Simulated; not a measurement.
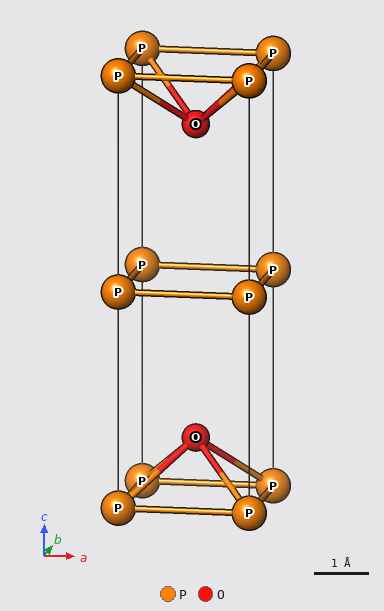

This ball-and-stick model is shown slightly off an axis. The wireframe shows the conventional unit cell. Cell: a = 2.47 Å, b = 2.47 Å, c = 8.22 Å, α = 90.00°, β = 90.00°, γ = 90.00°.

Provenance: a structure type filled with these elements by a generator (whether the compound takes this form wasn't checked). Earlier steps of the study may have refined or changed the cell and positions. The program was used for an electronic-structure calculation on it.

> Give a description of the structure.

Formula: PO. Space group: P4/mmm (No. 123). Lattice: primitive tetragonal. There are 4 atoms in the cell: 2 P, 2 O. Numbers of contacts at bonding distance: P 4 to 12 (mean 8.0) and O 4.

Computational set-up: unnamed code, DFT PBE+D3(BJ), scalar-relativistic, plane waves, PAW, a cutoff energy of 420 eV, the zone sampled with 18×18×6 points, Gaussian smearing of 0.1 eV, no spin polarisation.

> What is the band gap, if any?

A metal: bands cross the Fermi level.

> How are the electrons shared out in a Bader analysis?

P +0.11 to +1.67 e; O -0.89 e.

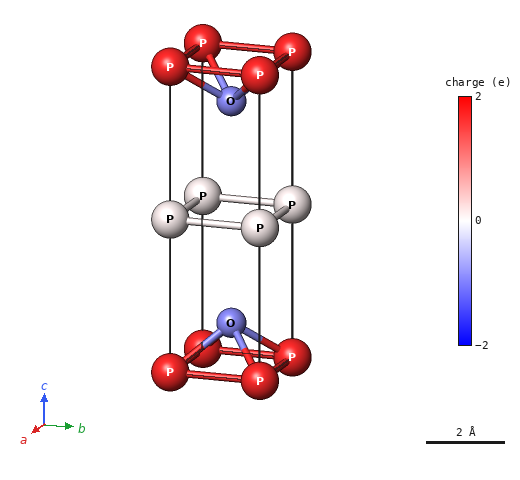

The atoms coloured by those charges. The run's cell of 4 atoms is drawn.

> Is the structure in equilibrium?

Yes. All forces vanish to within 0.01 eV/Å. The pressure is 0.0 GPa, close to zero.

The PBE+D3(BJ) single point behind this (4 atoms in its input) took 36 s on one thread of Intel Xeon Platinum 8488C (Sapphire Rapids), with a peak memory of 0.58 GiB. Launch command: `dft run input.yaml --threads 1 --pin off --max-ram 2048MiB --backend cpu --events-out ev --progress --plain --runs-dir out`. The host was shared, and the program was a development build.
